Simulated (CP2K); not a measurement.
# CHF3S (SMILES FC(F)(F)S) at AM1

Aim: the vertical electron affinity of CHF3S at AM1, from 2 runs. 

The calculation is run with CP2K 2026.2.

1 further run of the same task is left out (set aside as unsound or not needed).

### 1 Starting point

CHF3S: 6 atoms, total charge 0, spin state singlet. SMILES: `FC(F)(F)S`. The shape is that of a PBE0-D4/def2-TZVP optimisation.

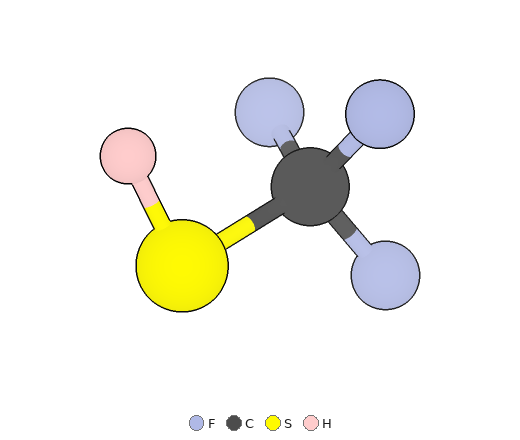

The structure, seen from a chosen angle (fluorine light blue, carbon dark grey, sulfur yellow, hydrogen pink).

### 2 Energy and gradient at AM1

Input file mol.inp:

```
&GLOBAL
    PROJECT mol
    RUN_TYPE ENERGY_FORCE
    PRINT_LEVEL MEDIUM
&END GLOBAL

&FORCE_EVAL
    METHOD Quickstep
    &DFT
        &QS
            METHOD AM1
            EPS_DEFAULT 1.0E-10
            &SE
                &COULOMB
                    CUTOFF [angstrom] 50
                    RC_RANGE [angstrom] 0
                &END COULOMB
                &EXCHANGE
                    CUTOFF [angstrom] 50
                    RC_RANGE [angstrom] 0
                &END EXCHANGE
            &END SE
        &END QS
        &POISSON
            PERIODIC NONE
            POISSON_SOLVER ANALYTIC
        &END POISSON
        &SCF
            SCF_GUESS ATOMIC
            EPS_SCF 1.0E-06
            MAX_SCF 150
            &DIAGONALIZATION
                ALGORITHM STANDARD
            &END DIAGONALIZATION
            &MIXING
                METHOD DIRECT_P_MIXING
                ALPHA 0.4
            &END MIXING
        &END SCF
        &PRINT
            &MOMENTS
                PERIODIC F
                REFERENCE COM
                MAX_MOMENT 1
            &END MOMENTS
            &MO ON
                ENERGIES T
                OCCUPATION_NUMBERS T
                NDIGITS 6
                &EACH
                    QS_SCF 0
                &END EACH
                ADD_LAST NUMERIC
            &END MO
            &HIRSHFELD OFF
            &END HIRSHFELD
        &END PRINT
    &END DFT
    &SUBSYS
        &CELL
            ABC 18 18.6 18.2
            PERIODIC NONE
        &END CELL
        &COORD
            F      0.555700    -0.904600     1.298300
            C      0.126100    -0.394900     0.146500
            F     -0.982300    -1.045000    -0.208500
            F      1.041700    -0.649700    -0.788400
            S     -0.150000     1.372100     0.387100
            H     -0.549200     1.558100    -0.881200
        &END COORD
        &TOPOLOGY
            &CENTER_COORDINATES
            &END CENTER_COORDINATES
        &END TOPOLOGY
    &END SUBSYS
    &PRINT
        &FORCES ON
        &END FORCES
    &END PRINT
&END FORCE_EVAL
```

Started as:

```console
$ OMP_NUM_THREADS=1 cp2k.psmp -i mol.inp > mol.out 2>&1
```

Standard output:

```text
CP2K| version string:                                       CP2K version 2026.2
[...]
 GLOBAL| Method name                                                        CP2K
[...]
 GLOBAL| Run type                                                   ENERGY_FORCE
[...]
                             - Atoms:                                          6
[...]
                             - Spherical basis functions:                     21
[...]
 Number of electrons:                                                         32
[...]
     1 P_Mix/Diag. 0.40E+00    0.0     0.86470082       -61.0533793879 -6.11E+01
[...]
    16 DIIS/Diag.  0.22E-06    0.0     0.00000017       -65.8483162391 -2.70E-12
  *** SCF run converged in    16 steps ***
  Core-core repulsion energy [eV]:                           2650.68087140089756
  Core Hamiltonian energy [eV]:                             -2983.07996094467580
  Two-electron integral energy [eV]:                        -2918.84943989378780
  Electronic energy [eV]:                                   -4442.50468089157039
  Total energy [eV]:                                        -1791.82380949067215
  Atomic reference energy [eV]:                              1785.82283045231793
  Heat of formation [kcal/mol]:                              -138.38587511647839
[...]
 SE_DIPOLE| Moment [Debye]          0.49643242      -0.77091965       1.20812556
 SE_DIPOLE| Derivative [a.u.]       0.00000000       0.00000000       0.00000000
 ENERGY| Total FORCE_EVAL ( QS ) energy [hartree]            -65.848316239122610
 FORCES| Atomic forces [hartree/bohr]
 FORCES|   Atom     x               y               z               |f|
 FORCES|      1  1.75873863E-02 -3.18757768E-02  3.96734537E-02   5.38457448E-02
 FORCES|      2 -5.85507608E-03  4.58955612E-02  1.07505590E-02   4.75000945E-02
 FORCES|      3 -3.68807404E-02 -3.26194499E-02 -1.37971941E-02   5.11329648E-02
 FORCES|      4  3.32606157E-02 -1.89132097E-02 -3.38863259E-02   5.11102841E-02
 FORCES|      5 -8.13640066E-03  3.10498868E-02 -7.23680094E-03   3.29039173E-02
 FORCES|      6  2.42151720E-05  6.46298835E-03  4.49630821E-03   7.87321995E-03
 FORCES| Sum     2.05391260E-15  1.22124533E-15  1.41553436E-15
 FORCES| Total atomic force                                       2.77736109E-15
[...]
```

Run time: 0.93 s. Hardware: 1 thread of Intel Xeon 6975P-C (Granite Rapids), shared host; peak memory 0.18 GiB.

### 3 The doublet anion

Input file job.inp:

```
&global
  project job
  run_type ENERGY_FORCE
  print_level MEDIUM
&end global

&force_eval
  method QS
  &dft
    charge -1
    multiplicity 2
    spin_polarized T
    &qs
      method AM1
      eps_default 1.0E-10
      &se
        &coulomb
          cutoff [angstrom] 50
          rc_range [angstrom] 0
        &end coulomb
        &exchange
          cutoff [angstrom] 50
          rc_range [angstrom] 0
        &end exchange
      &end se
    &end qs
    &poisson
      periodic NONE
      poisson_solver ANALYTIC
    &end poisson
    &scf
      scf_guess ATOMIC
      eps_scf 1.0E-06
      max_scf 150
      added_mos 8
      &diagonalization
        algorithm STANDARD
      &end diagonalization
      &mixing
        method DIRECT_P_MIXING
        alpha 0.4
      &end mixing
    &end scf
    &print
      &moments
        periodic F
        reference COM
        max_moment 1
      &end moments
      &mo ON
        energies T
        occupation_numbers T
        ndigits 6
        &each
          qs_scf 0
        &end each
        add_last NUMERIC
      &end mo
      &hirshfeld OFF
      &end hirshfeld
    &end print
  &end dft
  &subsys
    &cell
      abc [angstrom] 18 18.6 18.2
      periodic NONE
    &end cell
    &coord
      F      0.555700    -0.904600     1.298300
      C      0.126100    -0.394900     0.146500
      F     -0.982300    -1.045000    -0.208500
      F      1.041700    -0.649700    -0.788400
      S     -0.150000     1.372100     0.387100
      H     -0.549200     1.558100    -0.881200
    &end coord
    &topology
      &center_coordinates
      &end center_coordinates
    &end topology
  &end subsys
  &print
    &forces ON
    &end forces
  &end print
&end force_eval
```

Started as:

```console
$ OMP_NUM_THREADS=1 cp2k.psmp -i job.inp -o job.out
```

Standard output:

```text
CP2K| version string:                                       CP2K version 2026.2
[...]
 GLOBAL| Method name                                                        CP2K
[...]
 GLOBAL| Run type                                                   ENERGY_FORCE
[...]
 *** WARNING in qs_environment.F:2191 :: More ADDED_MOs requested for beta ***
 *** spin than available.                                                  ***
 *** WARNING in qs_environment.F:2210 :: More added MOs requested than     ***
 *** available. The full set of unoccupied MOs will be used. Use           ***
 *** 'ADDED_MOS -1' to always use all available MOs and to get rid of this ***
[...]
                             - Atoms:                                          6
[...]
                             - Spherical basis functions:                     21
[...]
 Number of electrons:                                                         17
[...]
     1 P_Mix/Diag. 0.40E+00    0.0     0.43737934       -61.5229254676 -6.15E+01
[...]
    21 DIIS/Diag.  0.22E-06    0.0     0.00000046       -65.9027843524 -1.63E-12
  *** SCF run converged in    21 steps ***
  Core-core repulsion energy [eV]:                           2650.68087140089756
  Core Hamiltonian energy [eV]:                             -3039.34548732852409
  Two-electron integral energy [eV]:                        -2809.28269260511297
  Electronic energy [eV]:                                   -4443.98683363108103
  Total energy [eV]:                                        -1793.30596223018324
  Atomic reference energy [eV]:                              1785.82283045231793
  Heat of formation [kcal/mol]:                              -172.56513196816962
[...]
 SE_DIPOLE| Moment [Debye]         -0.06243107       2.39867637       1.41800447
 SE_DIPOLE| Derivative [a.u.]       0.00000000       0.00000000       0.00000000
 ENERGY| Total FORCE_EVAL ( QS ) energy [hartree]            -65.902784352443973
 FORCES| Atomic forces [hartree/bohr]
 FORCES|   Atom     x               y               z               |f|
 FORCES|      1  2.05783575E-02 -4.33652442E-02  4.22793110E-02   6.39652510E-02
 FORCES|      2 -8.51679987E-03  6.24085822E-02  1.27216890E-02   6.42589168E-02
 FORCES|      3 -3.85146194E-02 -4.42066938E-02 -1.57362598E-02   6.07061575E-02
 FORCES|      4  3.75910773E-02 -2.93328996E-02 -3.75329828E-02   6.06814048E-02
 FORCES|      5 -1.21675699E-02  4.70228386E-02 -1.04312742E-02   4.96790558E-02
 FORCES|      6  1.02955435E-03  7.47341684E-03  8.69951678E-03   1.15149266E-02
 FORCES| Sum     2.05391260E-15 -4.44089210E-16  1.11022302E-16
 FORCES| Total atomic force                                       2.10430467E-15
[...]
```

Run time: 0.9 s. Hardware: 1 thread of Intel Xeon 6975P-C (Granite Rapids), shared host; peak memory 0.18 GiB.

### 4 Results

At AM1:

| quantity | value |
| --- | --- |
| singlet CHF3S: total energy | -65.84832 Eh |
| singlet CHF3S: dipole moment | 1.52 D |
| singlet CHF3S: HOMO energy | -10.29 eV |
| singlet CHF3S: heat of formation at this unrelaxed shape | -138.4 kcal/mol |
| singlet CHF3S: largest force on an atom | 2.769 eV/Å |
| doublet anion: total energy | -65.90278 Eh |
| doublet anion: HOMO energy (highest over α and β) | -1.73 eV |
| doublet anion: LUMO energy (lowest over α and β) | 7.20 eV |
| doublet anion: heat of formation at this unrelaxed shape | -172.6 kcal/mol |
| doublet anion: largest force on an atom | 3.304 eV/Å |
| vertical electron affinity (to the doublet anion) | 1.482 eV |

**Reading.** At fixed nuclei the extra electron is bound by 1.48 eV (143 kJ/mol). The largest force (singlet CHF3S) is 2.77 eV/Å: the shape isn't a stationary point for this species at this level. A minimal valence basis can't be trusted even for the sign of an electron affinity.
